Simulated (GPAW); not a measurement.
# Mn pairs in GaN: coupling against distance

Two Mn atoms replace host atoms of GaN on its cation sites. How does their coupling change with their distance?

Calculated with GPAW 26.7.0; PBE; plane waves with GPAW's PAW setups, scalar-relativistic.

### 1. The starting structure

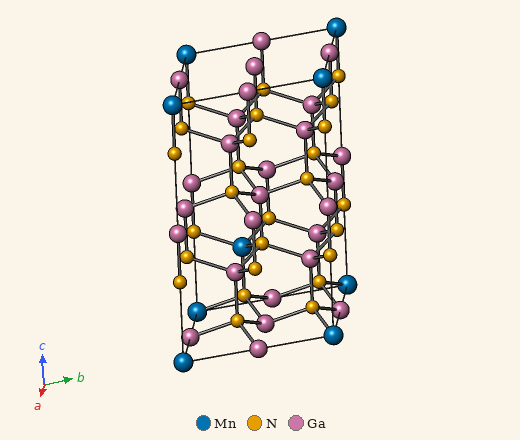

The cell as given, slightly off an axis (manganese blue, nitrogen orange, gallium pink). Bonds to atoms that aren't drawn are left out. Some periodic images of atoms are drawn too.

This is the first member shown.

### 2. The first member

This run shows input and output; the others differ as the table says.

File order1.py:

```python
import json
import numpy as np
from ase import Atoms
from ase.parallel import paropen, parprint
from gpaw import GPAW

atoms = Atoms(['Mn', 'N', 'Mn', 'N', 'Ga', 'N', 'Ga', 'N', 'Ga', 'N', 'Ga', 'N', 'Ga', 'N', 'Ga', 'N', 'Ga', 'N', 'Ga', 'N', 'Ga', 'N', 'Ga', 'N', 'Ga', 'N', 'Ga', 'N', 'Ga', 'N', 'Ga', 'N'],
    cell=[[6.378, 0.0, 0.0],
         [-3.189, 5.52351, 0.0],
         [0.0, 0.0, 10.37]],
    scaled_positions=[[0.0, 0.0, 0.0],
         [0.166667, 0.333333, 0.0615],
         [0.166667, 0.333333, 0.25],
         [0.0, 0.0, 0.3115],
         [0.0, 0.0, 0.5],
         [0.166667, 0.333333, 0.5615],
         [0.166667, 0.333333, 0.75],
         [0.0, 0.0, 0.8115],
         [0.0, 0.5, 0.0],
         [0.166667, 0.833333, 0.0615],
         [0.166667, 0.833333, 0.25],
         [0.0, 0.5, 0.3115],
         [0.0, 0.5, 0.5],
         [0.166667, 0.833333, 0.5615],
         [0.166667, 0.833333, 0.75],
         [0.0, 0.5, 0.8115],
         [0.5, 0.0, 0.0],
         [0.666667, 0.333333, 0.0615],
         [0.666667, 0.333333, 0.25],
         [0.5, 0.0, 0.3115],
         [0.5, 0.0, 0.5],
         [0.666667, 0.333333, 0.5615],
         [0.666667, 0.333333, 0.75],
         [0.5, 0.0, 0.8115],
         [0.5, 0.5, 0.0],
         [0.666667, 0.833333, 0.0615],
         [0.666667, 0.833333, 0.25],
         [0.5, 0.5, 0.3115],
         [0.5, 0.5, 0.5],
         [0.666667, 0.833333, 0.5615],
         [0.666667, 0.833333, 0.75],
         [0.5, 0.5, 0.8115]],
    pbc=True,
    magmoms=[4.5, 0.0, 4.5, 0.0, 0.0, 0.0, 0.0, 0.0, 0.0, 0.0, 0.0, 0.0, 0.0, 0.0, 0.0, 0.0, 0.0, 0.0, 0.0, 0.0, 0.0, 0.0, 0.0, 0.0, 0.0, 0.0, 0.0, 0.0, 0.0, 0.0, 0.0, 0.0])
atoms.calc = GPAW(mode={'name': 'pw', 'ecut': 600},
    xc='PBE',
    kpts={'size': (5, 5, 3), 'gamma': True},
    occupations={'name': 'fermi-dirac', 'width': 0.05},
    convergence={'density': 1e-05, 'energy': 1e-05},
    maxiter=200,
    mixer={'name': 'pulay', 'beta': 0.05, 'nmaxold': 6, 'weight': 50},
    symmetry={'tolerance': 1e-4},
    txt='order1.txt')
e = atoms.get_potential_energy(force_consistent=True)
res = {'free_energy': e, 'energy_sigma0': atoms.get_potential_energy(), 'fermi_energy': atoms.calc.get_fermi_level()}
res['moments'] = atoms.get_magnetic_moments().tolist()
res['total'] = atoms.get_magnetic_moment()
parprint('site moments (muB):', np.round(res['moments'], 3))
parprint(f"total moment: {res['total']:.3f} muB")
parprint(f'free energy: {e:.6f} eV')
atoms.calc.write('order1.gpw')
with paropen('results.json', 'w') as f:
    json.dump(res, f)
```

The run is started by

```sh
$ OMP_NUM_THREADS=1 mpirun -n 4 gpaw python order1.py > order1.log
```

The program printed:

```text
site moments (muB): [ 3.427e+00 -2.600e-02  3.439e+00  1.800e-02  1.100e-02  2.000e-03
  1.000e-02  3.000e-03  2.600e-02  1.500e-02  2.900e-02  1.000e-02
  9.000e-03  5.000e-03  1.000e-02  3.000e-03  2.200e-02  2.000e-03
  2.100e-02  3.000e-03  2.000e-03  4.000e-03  2.000e-03  2.000e-03
  2.600e-02  1.500e-02  2.900e-02  1.000e-02  9.000e-03  5.000e-03
  1.000e-02  3.000e-03]
total moment: 8.000 muB
free energy: -201.550239 eV

--- order1.txt ---
Input parameters:
  mode=PW(ecut=600),
  convergence={'density': 1e-05, 'energy': 1e-05},
  kpts=MonkhorstPack(size=(5, 5, 3), gamma=True),
  maxiter=200,
  mixer=Pulay(name='pulay', nmaxold=6, beta=0.05, weight=50, sigma=0.015, g_ss=None),
  occupations=Occupations(name='fermi-dirac', width=0.05),
  symmetry=Symmetry(tolerance=0.0001),
  xc=XC(name='PBE')

Diagonalizing LCAO Hamiltonian
Converting LCAO to pw mode

          Ga      Ga
         N       N
           NGa     NGa
          N       N
            N       N
         Ga      Ga
           Ga      Ga
         NGa     NGa
            Mn      Ga
          NN      NN

         Ga N    Ga N
           Mn      Ga

Atoms  # Å, Bohr magnetons
|    | symbol |         x |        y |        z |    initial magnetic moments |
|----|--------|-----------|----------|----------|-----------------------------|
|  0 |     Mn |  0.000000 | 0.000000 | 0.000000 | ( 0.0000,  0.0000,  4.5000) |
|  1 |      N |  0.000003 | 1.841168 | 0.637755 | ( 0.0000,  0.0000,  0.0000) |
|  2 |     Mn |  0.000003 | 1.841168 | 2.592500 | ( 0.0000,  0.0000,  4.5000) |
|  3 |      N |  0.000000 | 0.000000 | 3.230255 | ( 0.0000,  0.0000,  0.0000) |
[...]
Zero:              1.042975
  External:          0.000000
  Xc:             -266.137968
  Entropy:          -0.033458
  Spinorbit:         0.000000
  ----------------------------
  Free energy:    -201.550239
  Extrapolated:   -201.533510

dipole moment: (-79.743247, -99.557723, -114.325772)  # |e|*Ang

Total magnetic moment: (0.000000, 0.000000, 7.999958)

Local magnetic moments
|        x |        y |         z |
|----------|----------|-----------|
| 0.000000 | 0.000000 |  3.426796 |  # Mn   0
| 0.000000 | 0.000000 | -0.025774 |  # N    1
| 0.000000 | 0.000000 |  3.438890 |  # Mn   2
| 0.000000 | 0.000000 |  0.017927 |  # N    3
| 0.000000 | 0.000000 |  0.010705 |  # Ga   4
[...]
| 0.000000 | 0.000000 |  0.008929 |  # Ga  28
| 0.000000 | 0.000000 |  0.004581 |  # N   29
| 0.000000 | 0.000000 |  0.009973 |  # Ga  30
| 0.000000 | 0.000000 |  0.002741 |  # N   31

Fermi level: 7.904
Eigenvalues  # (at kpt = [0.000, 0.000, 0.000])
| band index |      eig [eV] | occ [0-1] |      eig [eV] | occ [0-1] |
|------------|---------------|-----------|---------------|-----------|
|          0 |       -73.651 |     1.000 |       -69.790 |     1.000 |
|        ... |               |           |               |           |
|         67 |         5.596 |     1.000 |         5.679 |     1.000 |
|         68 |         5.613 |     1.000 |         5.705 |     1.000 |
|         69 |         5.647 |     1.000 |         6.001 |     1.000 |
|         70 |         5.919 |     1.000 |         6.174 |     1.000 |
[...]
|         80 |         8.280 |     0.001 |         9.897 |     0.000 |
|         81 |         8.510 |     0.000 |        10.019 |     0.000 |
|         82 |         8.545 |     0.000 |        10.379 |     0.000 |
|        ... |               |           |               |           |
|        100 |        13.099 |     0.000 |        13.599 |     0.000 |

No gap
No difference between direct/indirect transitions

[key lines of the parts left out:]
Converged in 32 steps
```

Wall time 16 min (4 MPI ranks of Arm Neoverse V2, shared host); peak memory 3 GiB.

After 32 cycles the largest moment stands at 3.44 μB.

### 3. The series

All use a 5×5×3 mesh. Each member is run with parallel and with opposed moments. For E = −J e1·e2 with unit vectors, counted once a pair, J = (E_opposed − E_parallel) / 2n, n being the images of the partner at that distance, since the cell repeats. Farther images are folded into J, and in so small a cell they can weigh as much as the nearest, so J is an effective number of this cell and no pair coupling.

```csv
distance (Å),"atoms, n",parallel (eV),opposed (eV),opposed less parallel (meV),J (meV),"mean moment, parallel (μB)","mean moment, opposed (μB)","net moment, parallel (μB a cell)"
3.18,"32, 1",-201.5502,-201.4186,+131.62,+65.81,3.43,3.28,8.00
4.50,"32, 3",-201.2495,-201.2126,+36.92,+6.15,3.42,3.41,8.00
5.18,"32, 2",-201.2427,-201.2143,+28.39,+7.10,3.41,3.41,8.00
6.09,"32, 4",-201.2947,-201.2320,+62.68,+7.83,3.43,3.40,8.00
```

```
distance (Å) 5.18: J = +28.39 / (2 × 2) = +7.10 meV
```

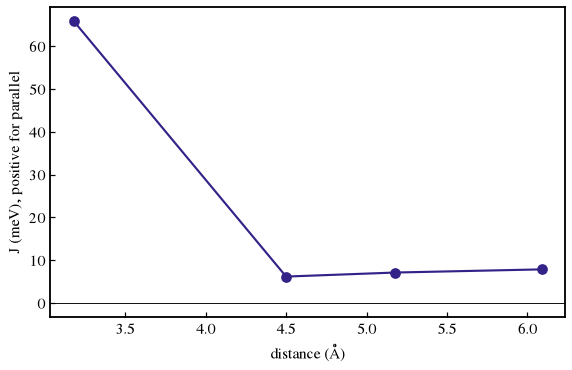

Coupling along the series.

### 4. Summary of results

```
strongest coupling : +65.81 meV at distance (Å) 3.18
parallel lower at  : 3.18, 4.50, 5.18, 6.09
opposed lower at   : no member
```

Parallel moments are lower wherever the coupling is resolved; it is strongest at distance (Å) 3.18, +65.81 meV, and stands at +7.83 meV for the last member. Differences under about 1 meV are not resolved, and mesh and smearing were not tested in this series. The atoms were not relaxed, which can shift moments and couplings. The cells are small and neutral, with no compensating defects, so carriers and concentrations exceed those of most samples. Trends hold for the rows shown; the series may have further members. Spin–orbit coupling is left out.

[Logs and program files are shortened in this print: banners, set-up blocks, solver, clock and traceback lines can be left out without a mark of their own.]

[Logs are printed without paths, hosts, clocks, repeated set-up lines and the standing remarks that a program may print on its own settings, such as how far it seeks lower states.]

[Hosts, paths, dates, database ids (printed as entryN), source tags and the programs' standing remarks are cut or masked in the printed files.]

[Where a cell is said to come from a database of computed structures, the database is the Materials Project.]
